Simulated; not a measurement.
# From PBE to G0W0: SnC (honeycomb monolayer), part 2 of 2

Wanted: the fundamental gap of SnC (honeycomb monolayer) with a many-body correction, and what it costs.

PBE, then G0W0 on it, plane waves, PAW. Known limits of the many-body steps: not at the basis limit; coarse mesh for a sheet; no spin-orbit coupling.

So far. Step 2 (Bands along the symmetry lines): The gap is indirect, with the least direct gap 0.67 eV higher. Step 3 (One-shot GW): The gap on the mesh goes from 0.92 eV to 1.96 eV, a correction of +1.04 eV. Between the two edge states, bare exchange in place of the xc potential would open the gap by 5.82 eV, and correlation takes back 4.78 eV.

## (3) One-shot GW (continued)

Level of this step: G0W0 on PBE, plane waves, PAW; PAW set soft_1.

Limits: finite bands, cutoff and mesh; coarse mesh for a sheet; no spin-orbit coupling. v1 is the top filled band, c1 the lowest empty one. Levels before and after the correction, in eV, zero at the valence-band top of each column:

|  | conduction bottom | valence top |
| --- | --- | --- |
| Kohn-Sham | 0.92 | 0.00 |
| G0W0 | 1.96 | 0.00 |

|  | level | occupation | energy (eV) |
| --- | --- | --- | --- |
| Kohn-Sham | Γ v2-v1 | 2 | -0.672 |
| Kohn-Sham | Γ c1 | 0 | 0.924 |
| Kohn-Sham | Γ c2 | 0 | 3.925 |
| Kohn-Sham | (0.333 0.333 0) v2 | 2 | -4.614 |
| Kohn-Sham | (0.333 0.333 0) v1 | 2 | 0.000 |
| Kohn-Sham | (0.333 0.333 0) c1 | 0 | 2.037 |
| Kohn-Sham | (0.333 0.333 0) c2 | 0 | 5.134 |
| G0W0 | Γ v2-v1 | 2 | -0.677 |
| G0W0 | Γ c1 | 0 | 1.962 |
| G0W0 | Γ c2 | 0 | 4.500 |
| G0W0 | (0.333 0.333 0) v2 | 2 | -4.728 |
| G0W0 | (0.333 0.333 0) v1 | 2 | 0.000 |
| G0W0 | (0.333 0.333 0) c1 | 0 | 2.770 |
| G0W0 | (0.333 0.333 0) c2 | 0 | 6.226 |

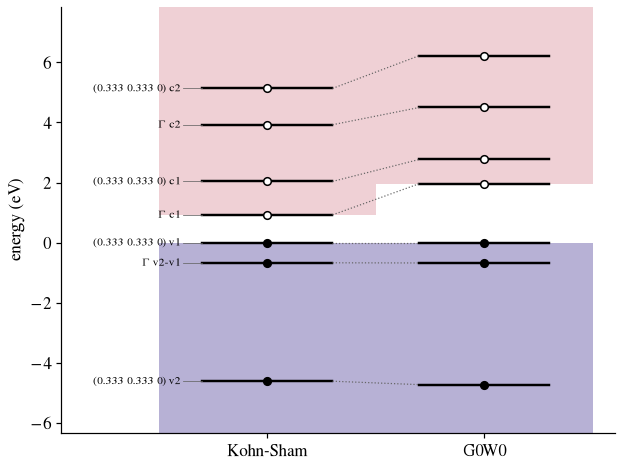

Levels before and after the correction. Shaded: valence and conduction bands. Filled marks are occupied levels, open marks empty ones.

The parts of the quasiparticle energy at the two band edges (eV; QP = start + Σx + Σc − Vxc):

| run | edge | start | Σx | Σc | Vxc | Z | QP |
| --- | --- | --- | --- | --- | --- | --- | --- |
| G0W0 | valence top | -4.53 | -15.41 | 1.43 | -13.54 | 0.68 | -4.97 |
| G0W0 | conduction bottom | -3.61 | -10.12 | -3.35 | -14.07 | 0.72 | -3.01 |

## (4) Spin-orbit coupling

Spin-orbit coupling can split or shift the edges; a non-collinear run measures by how much.

This step: DFT, PBE with spin-orbit coupling, plane waves, PAW; PAW set soft_1.

Contents of input.yaml:

```yaml
crystal:
  lattice:
    - [3.5943017219, 0.0, 0.0]
    - [-1.7971508609, 3.1127566001, 0.0]
    - [0.0, 0.0, 23.2]
  atoms:
    - { symbol: Sn, position: [0.3333333333, 0.6666666667, 0.4999116501] }
    - { symbol: C, position: [0.6666666667, 0.3333333333, 0.5000883499] }
  periodic: [true, true, false]
kpoints:
  mp_grid: { grid: [9, 9, 1] }
  band_path:
    path:
      - [0, 0, 0]
      - [0.5, 0, 0]
      - [0.3333333333333, 0.3333333333333, 0]
      - [0, 0, 0]
    npoints: 10
hamiltonian:
  xc: pbe
  pseudopotentials: { kind: paw_fr, paw: { folder: soft_1 } }
scf:
  occupations: { method: fermi_dirac, width: 0.02 }
  n_extra_bands: 8
magnetization:
  noncollinear: true
  spin_orbit: true
output:
  eigenvalues: true
```

The run is started by

```console
$ dft run input.yaml --threads 4 --pin off --max-ram 17510MiB --backend cpu --events-out ev --progress --plain --runs-dir out
```

Numbers of over 12 decimals in the logs are rounded to 6 here.

Output:

```text
[...]
non-collinear run that drives no moment, with spin-orbit: no starting moment large enough to seed its density (crystal.atoms[].spin), no starting occupations that ask for one, no magnetisation constraint and no magnetic field, so the semilocal B_xc is pinned to zero
Crystal: 2 atoms, lattice volume = 259.566 Å³
Basis set: ecut = 420 eV, 4985 PW (Γ)
Bands: 26, of which v1, the nominal top of the filled ones, is band 18 counted from 1 (17 counted from 0)
Symmetry: 6 space group operations + 6 with time reversal
[...]
k-points: 12 of 81 (time reversal used)
Projection manifold: j_resolved (fully-relativistic pseudo-atomic orbitals)
[...]
SCF iter   1: F=—  HF=-6277.240600 eV  |F-HF|=—  |Δ(HF+E_count)|=         —  Δρ=4.61e-2  dr2=9.81e0  dr2_m=0.00e0 (ungated)  ethr=3.10e-3  |M|=0.00e0 ∫|m|=0.00e0 μB  |m|>n=0.0e0 m-floor=0.0e0 τ_xc=0.0e0  β_m=0.30  ⟨swp⟩=19.3  Hψ=3358  notcnv=0
[...]
SCF iter   9: F=-6274.724678 eV  HF=-6274.724678 eV  |F-HF|=1.21e-9  |Δ(HF+E_count)|=   9.57e-8  Δρ=1.57e-6  dr2=5.17e-9  dr2_m=0.00e0 (ungated)  ethr=5.56e-10  |M|=0.00e0 ∫|m|=0.00e0 μB  |m|>n=0.0e0 m-floor=0.0e0 τ_xc=0.0e0  ⟨swp⟩=20.1  Hψ=2490  notcnv=0
SCF 1 converged in 9 iterations: F = -6274.724678 eV  dr2 = 5.17e-9
[...]
SCF converged after 9 iterations
Magnetization: |M| = 0.0000 μB,  M = (+0.0000, +0.0000, +0.0000) μB
Absolute magnetization: 0.0000 μB (∫|m|)
  site 0: m = (+0.0000, +0.0000, +0.0000) μB, |m| = 0.0000 μB  (R = 0.86 Å)
  site 1: m = (+0.0000, +0.0000, +0.0000) μB, |m| = 0.0000 μB  (R = 0.86 Å)
Free energy (F): -6274.724678 eV
[...]
Internal energy: -6274.724678 eV  (E = F + TS)
E sigma→0 (E₀):  -6274.724678 eV
Fermi energy:    -4.067498 eV
[...]
--- Band table (eV; the first three rows and the last of 12) ---
  k-point 0: bands = [... 14 lower, -5.2772, -5.2772, -5.1590, -5.1590, -3.6102, -3.6102, -0.6059 (-0.6093°), -0.6059 (-0.6093°), ... 4 higher]
  k-point 1: bands = [... 14 lower, -6.4291, -6.4277, -5.5023, -5.5022, -2.7856, -2.7855, -0.4710 (-0.4733°), -0.4699 (-0.4722°), ... 4 higher]
  k-point 2: bands = [... 14 lower, -6.8135, -6.8124, -6.1230, -6.1228, -2.0002, -1.9998, -0.4698 (-0.4699°), -0.4683 (-0.4683°), ... 4 higher]
  k-point 11: bands = [... 14 lower, -9.2773, -9.0465, -4.5457, -4.5334, -2.5136, -2.5017, 0.5956, 0.5996, ... 4 higher]
  ° read free of the cell's end (the report's vacuum.weakly_bound_levels)
```

The job ended after 15 s (4 threads of Arm Neoverse V1, shared host; peak memory 0.91 GiB).

Numbers from this step:

| Property | Result |
| --- | --- |
| filled bands | 18 |
| gap | 0.9231 eV |
| valence top at | K |
| conduction bottom at | Γ |
| least direct gap | 1.549 eV |
| cell height | 23.2 Å |
| thickness between outer atoms | 0.004099 Å |
| ionisation potential (top face) | 4.540 eV |
| electron affinity (top face) | 3.617 eV |

The gap is that of PBE.

With spin-orbit coupling the PBE gap goes from 0.924 eV to 0.923 eV, a change no larger than that of the mesh.

## (5) What came out

```yaml
pbe_gap: 0.92 eV, indirect
g0w0_gap_on_the_mesh: 1.96 eV, from k = (0.333, 0.333, 0.000) to k = Γ
with_the_spin_orbit_change: 1.96 eV
gw_settings: 6×6×1 mesh, 503 empty bands, screening to 90 eV, PAW set soft_1 files
known_limits: not at the basis limit; coarse mesh for a sheet
```

What this shows: The correction moves the gap on the mesh from 0.92 eV to 1.96 eV (+1.04 eV): the valence edge shifts by −0.44 eV and the conduction edge by +0.60 eV on the run's own scale; in a sheet such absolute shifts are far from their band limit. Z is 0.68 and 0.72 at the edges. The GW step took 3.5 min, about 92 times the 2.3 s of the PBE step. Bands and cutoff are finite, so the gap is not at the basis limit. The miss can reach some tenths of an eV and take either sign; the mesh is an error of its own. The mesh in the plane is coarse for a sheet; gap and any exciton binding can still move on denser ones.

[Paths, hosts, dates, memory and timing lines, banners, echoed tables and standing remarks are left out of the program output.]

[Logs are printed without paths, hosts, clocks, repeated set-up lines and the standing remarks that a program may print on its own settings, such as how far it seeks lower states.]

[Runs of the session that timed out or met a known fault of the program may be left out.]

[Cells called generated may have been cut or substituted from an entry of the Crystallography Open Database or the Materials Project.]

[Hosts, paths, dates, database ids (printed as entryN), source tags and the programs' standing remarks are cut or masked in the printed files.]
